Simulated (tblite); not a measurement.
# Geometry relaxation, with input and output: C₅H₉ClSi (part 1 of 2)

- system: C₅H₉ClSi, SMILES ClC[C@H]1C=CC[SiH2]1
- method: GFN2-xTB geometry optimisation, gas phase (tblite 0.8.0)

It belongs to a series of runs on one base structure; here: H on C replaced by CH2Cl.

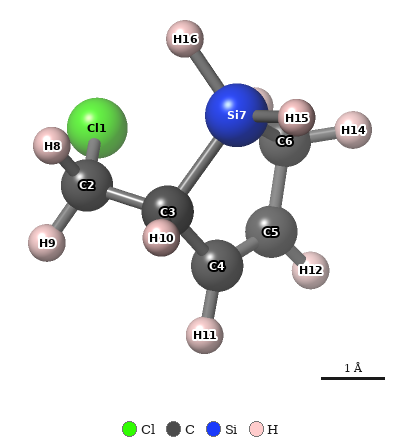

*The structure as given in the input (ball-and-stick view, seen at a tilt; atoms are numbered from 1 in the order of the input).*

## Key numbers

- outcome: converged
- total energy: −586.2003 eV
- hardware: 1 CPU thread, shared host
- wall time: 0.9 s
- peak memory: 0.18 GiB

## The input
```
{"job": {"kind": "relax", "xc": "GFN2-xTB", "basis": "xTB"}, "charge": 0, "multiplicity": 1}
Cl     0.837900    -0.908900     1.928800
C      1.734900    -0.368100     0.495600
C      0.882400     0.166400    -0.593700
C     -0.089700    -0.831300    -1.089600
C     -1.262800    -0.862300    -0.570200
C     -1.629300     0.112400     0.463500
Si    -0.302000     1.410300     0.207700
H      2.467100     0.434600     0.810400
H      2.374200    -1.197800     0.074000
H      1.448400     0.648400    -1.403100
H      0.233400    -1.564000    -1.882900
H     -2.041700    -1.614600    -0.909700
H     -1.613400    -0.308600     1.500100
H     -2.619800     0.519600     0.204500
H     -0.694700     2.467300    -0.722300
H      0.267600     1.905700     1.475400
```

The first line tells a small driver script what to run in tblite; the rest is the geometry in Å.

Launched with:
```bash
OMP_NUM_THREADS=1 python <driver script> task.json out
```

## What the program printed
```
step      E/eV     max force
  0    -585.64610    3.654
  1    -585.87746    2.901
  2    -585.98435    0.664
  3    -586.02336    0.535
  4    -586.07577    0.617
  5    -586.09065    0.292
  6    -586.10183    0.224
  7    -586.11338    0.415
  8    -586.12421    0.419
  9    -586.13128    0.217
 10    -586.13615    0.154
 11    -586.14053    0.220
 12    -586.14528    0.266
 13    -586.14989    0.197
 14    -586.15395    0.173
 15    -586.15810    0.176
 16    -586.16293    0.237
 17    -586.16733    0.188
 18    -586.17016    0.109
 19    -586.17190    0.111
 20    -586.17336    0.121
 21    -586.17488    0.121
 22    -586.17644    0.126
 23    -586.17792    0.122
 24    -586.17919    0.115
 25    -586.18026    0.096
 26    -586.18131    0.073
 27    -586.18241    0.068
 28    -586.18339    0.085
 29    -586.18418    0.085
 30    -586.18490    0.073
 31    -586.18578    0.084
 32    -586.18690    0.100
 33    -586.18808    0.092
 34    -586.18905    0.072
 35    -586.18992    0.073
 36    -586.19099    0.084
 37    -586.19226    0.106
 38    -586.19340    0.088
 39    -586.19430    0.067
 40    -586.19517    0.075
 41    -586.19616    0.092
 42    -586.19709    0.075
 43    -586.19760    0.034
 44    -586.19782    0.029
 45    -586.19799    0.033
 46    -586.19816    0.040
 47    -586.19831    0.035
 48    -586.19843    0.029
 49    -586.19856    0.030
 50    -586.19870    0.035
 51    -586.19885    0.035
 52    -586.19899    0.031
 53    -586.19913    0.034
 54    -586.19927    0.034
 55    -586.19939    0.027
 56    -586.19946    0.020
 57    -586.19950    0.022
 58    -586.19954    0.021
 59    -586.19960    0.023
 60    -586.19967    0.022
 61    -586.19974    0.019
 62    -586.19981    0.020
 63    -586.19989    0.020
 64    -586.19995    0.020
 65    -586.20001    0.016
 66    -586.20007    0.017
 67    -586.20014    0.016
 68    -586.20021    0.017
 69    -586.20026    0.015
 70    -586.20028    0.010
 71    -586.20030    0.009
```

## Trajectory as extended XYZ (Å, eV, eV/Å), 30 of the 72 frames kept, from step=0 to step=71
```
16
Properties=species:S:1:pos:R:3:forces:R:3 step=0 energy=-585.64610
Cl    0.8379   -0.9089    1.9288    0.4690  -0.0600  -0.3350
C     1.7349   -0.3681    0.4956    2.6180  -0.1930  -0.3520
C     0.8824    0.1664   -0.5937   -0.7540   1.2880  -0.2160
C    -0.0897   -0.8313   -1.0896    2.4100  -1.4500  -2.3330
C    -1.2628   -0.8623   -0.5702   -3.0990  -1.9260   0.0610
C    -1.6293    0.1124    0.4635   -0.9930   0.5750   0.6980
Si   -0.3020    1.4103    0.2077    0.2140   0.9690   0.7890
H     2.4671    0.4346    0.8104   -0.7110  -0.7360   0.0200
H     2.3742   -1.1978    0.0740   -0.6140   0.2690   0.7790
H     1.4484    0.6484   -1.4031    0.2780  -0.5480   0.2590
H     0.2334   -1.5640   -1.8829   -0.2770   0.7820   0.8340
H    -2.0417   -1.6146   -0.9097    0.9310   0.8490   0.5000
H    -1.6134   -0.3086    1.5001   -0.4360   0.2730  -0.9680
H    -2.6198    0.5196    0.2045    0.0740  -0.2750   0.5440
H    -0.6947    2.4673   -0.7223    0.0130   0.0440  -0.0250
H     0.2676    1.9057    1.4754   -0.1240   0.1400  -0.2540
16
Properties=species:S:1:pos:R:3:forces:R:3 step=2 energy=-585.98435
Cl    0.8522   -0.9103    1.9185    0.5440  -0.0320  -0.3800
C     1.7866   -0.3692    0.4844   -0.1170   0.1880  -0.4240
C     0.8677    0.1909   -0.5962   -0.1500  -0.1040   0.1470
C    -0.0776   -0.8565   -1.1163   -0.1080   0.1420   0.2090
C    -1.2867   -0.8954   -0.5797    0.1470   0.1200   0.1980
C    -1.6487    0.1232    0.4726    0.1330  -0.0500  -0.5630
Si   -0.3003    1.4314    0.2260   -0.2570   0.2180   0.2600
H     2.4540    0.4195    0.8128    0.1750   0.0310   0.2230
H     2.3627   -1.1960    0.0916    0.1190  -0.4170   0.1890
H     1.4570    0.6359   -1.3978    0.2450  -0.2500   0.0160
H     0.2320   -1.5536   -1.8724    0.1880  -0.0900  -0.1290
H    -2.0291   -1.6033   -0.9009   -0.1350  -0.1800   0.0650
H    -1.6257   -0.3025    1.4786   -0.3880   0.0370  -0.2880
H    -2.6227    0.5147    0.2190   -0.4500  -0.0180   0.3420
H    -0.6944    2.4691   -0.7229    0.0040   0.1070  -0.0090
H     0.2654    1.9109    1.4713    0.0490   0.2970   0.1440
16
Properties=species:S:1:pos:R:3:forces:R:3 step=5 energy=-586.09065
Cl    0.9065   -0.9162    1.8831    0.0550  -0.1180   0.0870
C     1.8025   -0.3601    0.4505    0.0830  -0.1320   0.1770
C     0.8551    0.1987   -0.5915    0.1280   0.0140  -0.0500
C    -0.0806   -0.8575   -1.1112    0.2070   0.0100  -0.0680
C    -1.2858   -0.9030   -0.5766   -0.2680   0.0570  -0.1010
C    -1.6601    0.1305    0.4383   -0.2510   0.1140   0.0910
Si   -0.3189    1.4549    0.2500    0.0750  -0.1050  -0.1110
H     2.4669    0.4156    0.8292    0.1590  -0.0210  -0.1440
H     2.3686   -1.2285    0.1130    0.0680   0.0380  -0.1200
H     1.4781    0.6067   -1.3917   -0.0340  -0.0380  -0.0430
H     0.2484   -1.5539   -1.8743    0.0630   0.0770   0.1540
H    -2.0348   -1.6155   -0.8890    0.0140  -0.0970   0.0800
H    -1.6662   -0.2969    1.4411   -0.1030  -0.0580  -0.0360
H    -2.6623    0.5085    0.2545   -0.1690  -0.0390  -0.0420
H    -0.6939    2.4816   -0.7229    0.0070   0.0970   0.0520
H     0.2690    1.9443    1.4862   -0.0350   0.2000   0.0750
16
Properties=species:S:1:pos:R:3:forces:R:3 step=7 energy=-586.11338
Cl    0.9282   -0.9274    1.8788   -0.0570  -0.1050   0.1790
C     1.8136   -0.3658    0.4512    0.0920  -0.0220   0.0300
C     0.8604    0.2004   -0.5914    0.0580  -0.0890   0.1450
C    -0.0761   -0.8554   -1.1088   -0.3570   0.0490   0.2060
C    -1.2963   -0.8983   -0.5849    0.2000   0.1630  -0.1340
C    -1.6806    0.1399    0.4316   -0.0110  -0.0290  -0.0370
Si   -0.3196    1.4554    0.2509    0.0570   0.0000   0.0400
H     2.4836    0.4122    0.8234    0.1030  -0.0850  -0.1560
H     2.3763   -1.2365    0.1104    0.0660   0.0890  -0.1520
H     1.4834    0.5949   -1.3939    0.0040   0.0550  -0.0890
H     0.2596   -1.5501   -1.8649    0.0680  -0.0300   0.0790
H    -2.0366   -1.6278   -0.8796    0.0390  -0.0420   0.0200
H    -1.6875   -0.2998    1.4270   -0.0330  -0.0680   0.0610
H    -2.6894    0.5043    0.2624   -0.1280   0.0360  -0.1340
H    -0.6929    2.4928   -0.7185    0.0340   0.0250   0.0890
H     0.2665    1.9700    1.4951   -0.1350   0.0530  -0.1470
16
Properties=species:S:1:pos:R:3:forces:R:3 step=10 energy=-586.13615
Cl    0.9462   -0.9489    1.8923    0.0950   0.0160  -0.0340
C     1.8300   -0.3764    0.4555   -0.0190   0.0010  -0.0900
C     0.8702    0.1960   -0.5799   -0.1010   0.0430   0.0420
C    -0.0828   -0.8492   -1.0957    0.0650  -0.0070   0.0340
C    -1.3089   -0.8809   -0.5978    0.0020  -0.0360   0.1050
C    -1.7046    0.1487    0.4241    0.0370   0.0010  -0.0210
Si   -0.3176    1.4535    0.2534   -0.1170   0.0030   0.0410
H     2.5136    0.4002    0.8016    0.0440  -0.0690   0.0020
H     2.3923   -1.2357    0.0893    0.0240  -0.0130  -0.0720
H     1.4841    0.5874   -1.4001   -0.0750  -0.0020   0.1140
H     0.2750   -1.5472   -1.8412   -0.0330  -0.0470   0.1000
H    -2.0311   -1.6405   -0.8686    0.0360   0.0760  -0.0530
H    -1.7119   -0.3091    1.4165   -0.0220   0.0210  -0.0530
H    -2.7235    0.5034    0.2535    0.1160   0.0410  -0.0930
H    -0.6874    2.5059   -0.7032    0.0410  -0.0230   0.0540
H     0.2488    2.0017    1.4890   -0.0930  -0.0060  -0.0770
16
Properties=species:S:1:pos:R:3:forces:R:3 step=12 energy=-586.14528
Cl    0.9596   -0.9563    1.8970    0.1520   0.0390  -0.1170
C     1.8358   -0.3804    0.4498   -0.0130  -0.0300   0.0170
C     0.8657    0.1971   -0.5698   -0.0200   0.0600  -0.0310
C    -0.0849   -0.8473   -1.0852    0.2530  -0.0520  -0.0650
C    -1.3100   -0.8762   -0.5951   -0.1150  -0.1210   0.0780
C    -1.7098    0.1511    0.4198   -0.0500   0.0270   0.0510
Si   -0.3263    1.4531    0.2583   -0.0620  -0.0550  -0.0650
H     2.5292    0.3882    0.7915    0.0180  -0.0150   0.0340
H     2.4006   -1.2345    0.0727   -0.0510  -0.0350  -0.0510
H     1.4772    0.5862   -1.3931   -0.0850   0.0350   0.1010
H     0.2781   -1.5512   -1.8225   -0.0330  -0.0490   0.0840
H    -2.0252   -1.6382   -0.8696   -0.0400   0.0330  -0.0580
H    -1.7223   -0.3114    1.4096   -0.0410   0.0420  -0.0220
H    -2.7260    0.5076    0.2393    0.0940   0.0400  -0.0580
H    -0.6813    2.5087   -0.6918   -0.0040   0.0350  -0.0380
H     0.2320    2.0125    1.4778   -0.0030   0.0490   0.1420
16
Properties=species:S:1:pos:R:3:forces:R:3 step=15 energy=-586.15810
Cl    1.0036   -0.9661    1.8899    0.0120  -0.0400   0.0550
C     1.8490   -0.3876    0.4395    0.0720   0.0290   0.0090
C     0.8586    0.2020   -0.5535    0.0740  -0.0640   0.0180
C    -0.0777   -0.8510   -1.0668   -0.1340  -0.0580   0.0630
C    -1.3107   -0.8808   -0.5879    0.0770  -0.0090  -0.0620
C    -1.7236    0.1552    0.4129    0.0220  -0.0480  -0.0180
Si   -0.3436    1.4522    0.2640    0.1270   0.0740   0.0450
H     2.5575    0.3676    0.7800    0.0150   0.0450  -0.0050
H     2.4054   -1.2396    0.0406   -0.0970  -0.0070  -0.0570
H     1.4606    0.5909   -1.3749    0.0080   0.1520  -0.0880
H     0.2846   -1.5676   -1.7859    0.0630  -0.1000  -0.0180
H    -2.0243   -1.6353   -0.8776   -0.0720  -0.0450  -0.0370
H    -1.7497   -0.3097    1.3972   -0.0630   0.0360   0.1100
H    -2.7281    0.5203    0.2118   -0.0490   0.0380  -0.0500
H    -0.6733    2.5199   -0.6806   -0.0350   0.0210  -0.0820
H     0.2041    2.0384    1.4799   -0.0190  -0.0240   0.1190
16
Properties=species:S:1:pos:R:3:forces:R:3 step=17 energy=-586.16733
Cl    1.0408   -0.9764    1.8878   -0.0590  -0.0720   0.1430
C     1.8644   -0.3917    0.4336    0.0390   0.0570  -0.0720
C     0.8595    0.2018   -0.5414   -0.0050  -0.0300  -0.0130
C    -0.0731   -0.8605   -1.0512   -0.1740  -0.0270   0.0670
C    -1.3120   -0.8883   -0.5848    0.0750   0.0710  -0.0470
C    -1.7337    0.1554    0.4083    0.0780   0.0160  -0.0540
Si   -0.3466    1.4559    0.2700    0.0740   0.0660   0.0950
H     2.5812    0.3561    0.7711    0.0390   0.0460  -0.0360
H     2.3993   -1.2445    0.0093   -0.0270  -0.0050  -0.0150
H     1.4456    0.6093   -1.3664    0.0150   0.0800  -0.0900
H     0.2940   -1.5897   -1.7566    0.0760  -0.0490  -0.0140
H    -2.0305   -1.6356   -0.8884   -0.0010  -0.0220   0.0120
H    -1.7769   -0.3037    1.3973   -0.0700   0.0700   0.0230
H    -2.7303    0.5339    0.1843   -0.0070  -0.0230  -0.0030
H    -0.6703    2.5304   -0.6801   -0.0030  -0.0820  -0.0050
H     0.1810    2.0564    1.4958   -0.0500  -0.0980   0.0090
16
Properties=species:S:1:pos:R:3:forces:R:3 step=20 energy=-586.17336
Cl    1.0579   -0.9869    1.8970    0.0410   0.0250  -0.0490
C     1.8738   -0.3906    0.4270   -0.0440  -0.0090   0.0140
C     0.8593    0.2015   -0.5382   -0.0170   0.0380  -0.0240
C    -0.0741   -0.8685   -1.0417    0.1070   0.0270  -0.0500
C    -1.3139   -0.8882   -0.5850   -0.0440   0.0030   0.0180
C    -1.7342    0.1592    0.4036   -0.0210   0.0470  -0.0050
Si   -0.3425    1.4596    0.2784   -0.0240  -0.0610  -0.0190
H     2.5976    0.3536    0.7615   -0.0080  -0.0080  -0.0460
H     2.3931   -1.2467   -0.0096    0.0120   0.0100   0.0350
H     1.4353    0.6261   -1.3679   -0.0410  -0.0440   0.0060
H     0.3046   -1.6050   -1.7385    0.0070   0.0300   0.0450
H    -2.0330   -1.6360   -0.8925    0.0290   0.0230   0.0520
H    -1.7979   -0.2920    1.3978   -0.0240   0.0630  -0.0600
H    -2.7288    0.5394    0.1676    0.0190  -0.0030   0.0020
H    -0.6689    2.5272   -0.6803    0.0120  -0.0740   0.0190
H     0.1641    2.0562    1.5094   -0.0070  -0.0660   0.0620
16
Properties=species:S:1:pos:R:3:forces:R:3 step=22 energy=-586.17644
Cl    1.0710   -0.9917    1.8992    0.0470   0.0670  -0.0960
C     1.8763   -0.3895    0.4220   -0.0070  -0.0310   0.0360
C     0.8570    0.2042   -0.5378    0.0390  -0.0030   0.0240
C    -0.0721   -0.8699   -1.0378    0.0470   0.0450  -0.0270
C    -1.3139   -0.8855   -0.5851    0.0130  -0.0230   0.0150
C    -1.7352    0.1658    0.3980   -0.0700  -0.0160  -0.0010
Si   -0.3422    1.4580    0.2843   -0.0010  -0.0410  -0.0180
H     2.6068    0.3516    0.7514   -0.0400  -0.0160  -0.0380
H     2.3914   -1.2477   -0.0163    0.0060   0.0220   0.0230
H     1.4272    0.6311   -1.3697   -0.0210  -0.0410   0.0050
H     0.3131   -1.6114   -1.7250   -0.0070   0.0260   0.0280
H    -2.0316   -1.6350   -0.8891    0.0090   0.0060   0.0450
H    -1.8136   -0.2789    1.3918    0.0180  -0.0020   0.0070
H    -2.7281    0.5417    0.1593   -0.0430   0.0620  -0.0530
H    -0.6666    2.5173   -0.6781    0.0030   0.0010  -0.0160
H     0.1529    2.0489    1.5213    0.0080  -0.0560   0.0670
16
Properties=species:S:1:pos:R:3:forces:R:3 step=24 energy=-586.17919
Cl    1.0923   -0.9939    1.8956   -0.0180   0.0470  -0.0100
C     1.8810   -0.3908    0.4173    0.0460  -0.0020  -0.0230
C     0.8568    0.2065   -0.5337    0.0290  -0.0270   0.0280
C    -0.0684   -0.8691   -1.0322   -0.0770   0.0150   0.0370
C    -1.3126   -0.8844   -0.5836    0.0390  -0.0030   0.0130
C    -1.7423    0.1716    0.3909   -0.0410  -0.0260  -0.0050
Si   -0.3433    1.4547    0.2909    0.0100   0.0210   0.0280
H     2.6175    0.3467    0.7373   -0.0150   0.0230  -0.0120
H     2.3906   -1.2484   -0.0261    0.0240  -0.0080  -0.0110
H     1.4164    0.6347   -1.3698    0.0320  -0.0110  -0.0140
H     0.3227   -1.6186   -1.7056   -0.0020   0.0110  -0.0120
H    -2.0298   -1.6342   -0.8838   -0.0010  -0.0330   0.0200
H    -1.8322   -0.2660    1.3854    0.0180  -0.0460   0.0420
H    -2.7315    0.5500    0.1436   -0.0520   0.0680  -0.0770
H    -0.6633    2.5094   -0.6759    0.0070   0.0400  -0.0220
H     0.1385    2.0407    1.5381    0.0020  -0.0700   0.0180
16
Properties=species:S:1:pos:R:3:forces:R:3 step=27 energy=-586.18241
Cl    1.1087   -0.9885    1.8918   -0.0330   0.0180   0.0430
C     1.8899   -0.3922    0.4102    0.0160   0.0240  -0.0310
C     0.8591    0.2070   -0.5290   -0.0400   0.0190  -0.0400
C    -0.0685   -0.8670   -1.0246    0.0030  -0.0430   0.0280
C    -1.3123   -0.8837   -0.5788   -0.0650  -0.0040   0.0190
C    -1.7546    0.1768    0.3850    0.0240   0.0340   0.0130
Si   -0.3437    1.4520    0.2990   -0.0240   0.0150  -0.0140
H     2.6262    0.3468    0.7210    0.0420   0.0420   0.0180
H     2.3943   -1.2501   -0.0365    0.0370  -0.0260  -0.0200
H     1.4093    0.6360   -1.3719    0.0340  -0.0020   0.0070
H     0.3307   -1.6221   -1.6876   -0.0320   0.0100  -0.0180
H    -2.0268   -1.6378   -0.8743    0.0010  -0.0440   0.0000
H    -1.8485   -0.2577    1.3828   -0.0510  -0.0080  -0.0360
H    -2.7384    0.5660    0.1179    0.0510  -0.0200  -0.0020
H    -0.6583    2.5045   -0.6757    0.0280   0.0290   0.0290
H     0.1253    2.0189    1.5593    0.0080  -0.0450   0.0030
16
Properties=species:S:1:pos:R:3:forces:R:3 step=29 energy=-586.18418
Cl    1.1085   -0.9806    1.8922    0.0150   0.0280  -0.0130
C     1.8940   -0.3901    0.4054   -0.0200   0.0110   0.0280
C     0.8585    0.2078   -0.5312   -0.0060   0.0070  -0.0200
C    -0.0709   -0.8679   -1.0206    0.0440  -0.0220  -0.0100
C    -1.3148   -0.8838   -0.5752   -0.0370  -0.0230  -0.0030
C    -1.7578    0.1805    0.3838    0.0220   0.0020   0.0000
Si   -0.3438    1.4518    0.3016    0.0020  -0.0170  -0.0360
H     2.6284    0.3530    0.7156    0.0210  -0.0050   0.0000
H     2.3987   -1.2519   -0.0381    0.0030   0.0370   0.0080
H     1.4109    0.6349   -1.3745   -0.0070  -0.0060   0.0070
H     0.3305   -1.6205   -1.6854   -0.0490  -0.0060  -0.0040
H    -2.0252   -1.6435   -0.8678   -0.0040  -0.0200   0.0090
H    -1.8560   -0.2549    1.3810   -0.0730   0.0170  -0.0410
H    -2.7378    0.5726    0.1069    0.0490  -0.0300   0.0270
H    -0.6544    2.5033   -0.6753    0.0290   0.0410   0.0460
H     0.1235    1.9983    1.5704    0.0110  -0.0120   0.0020
16
Properties=species:S:1:pos:R:3:forces:R:3 step=32 energy=-586.18690
Cl    1.1234   -0.9685    1.8910    0.0240   0.0100  -0.0030
C     1.9022   -0.3854    0.3986   -0.0060   0.0130   0.0200
C     0.8567    0.2089   -0.5321    0.0420  -0.0430   0.0310
C    -0.0716   -0.8737   -1.0098   -0.0440   0.0260  -0.0300
C    -1.3191   -0.8878   -0.5706    0.0970  -0.0120  -0.0190
C    -1.7621    0.1859    0.3773   -0.0150  -0.0590  -0.0290
Si   -0.3445    1.4500    0.3048    0.0460  -0.0180   0.0280
H     2.6430    0.3561    0.7029   -0.0310  -0.0190  -0.0210
H     2.4049   -1.2488   -0.0478   -0.0310   0.0640   0.0320
H     1.4072    0.6359   -1.3759   -0.0330  -0.0070  -0.0330
H     0.3266   -1.6268   -1.6734   -0.0070  -0.0510  -0.0220
H    -2.0242   -1.6552   -0.8580   -0.0010   0.0130   0.0200
H    -1.8894   -0.2458    1.3706   -0.0210   0.0030   0.0370
H    -2.7329    0.5822    0.0861   -0.0470   0.0240  -0.0270
H    -0.6418    2.5111   -0.6644    0.0200   0.0530   0.0470
H     0.1139    1.9708    1.5892    0.0080   0.0040  -0.0310
16
Properties=species:S:1:pos:R:3:forces:R:3 step=34 energy=-586.18905
Cl    1.1439   -0.9585    1.8903    0.0060  -0.0180   0.0480
C     1.9104   -0.3814    0.3938    0.0050   0.0170  -0.0220
C     0.8576    0.2076   -0.5296   -0.0090  -0.0160  -0.0110
C    -0.0713   -0.8777   -1.0015   -0.0220  -0.0060  -0.0380
C    -1.3197   -0.8924   -0.5668    0.0460   0.0010   0.0140
C    -1.7697    0.1879    0.3689   -0.0280  -0.0090  -0.0060
Si   -0.3432    1.4458    0.3097   -0.0030  -0.0090   0.0420
H     2.6586    0.3556    0.6869   -0.0320   0.0400   0.0000
H     2.4094   -1.2413   -0.0586   -0.0130  -0.0190   0.0210
H     1.3986    0.6367   -1.3782   -0.0220  -0.0090  -0.0400
H     0.3234   -1.6378   -1.6586    0.0320  -0.0500  -0.0310
H    -2.0224   -1.6649   -0.8474    0.0120   0.0200   0.0070
H    -1.9260   -0.2364    1.3617    0.0250   0.0030   0.0310
H    -2.7321    0.5935    0.0612   -0.0400   0.0170  -0.0570
H    -0.6272    2.5233   -0.6482    0.0210   0.0190   0.0650
H     0.1021    1.9489    1.6049    0.0220   0.0180  -0.0210
```

Hardware: one thread of Intel Xeon Platinum 8259CL. The machine was shared with other jobs.
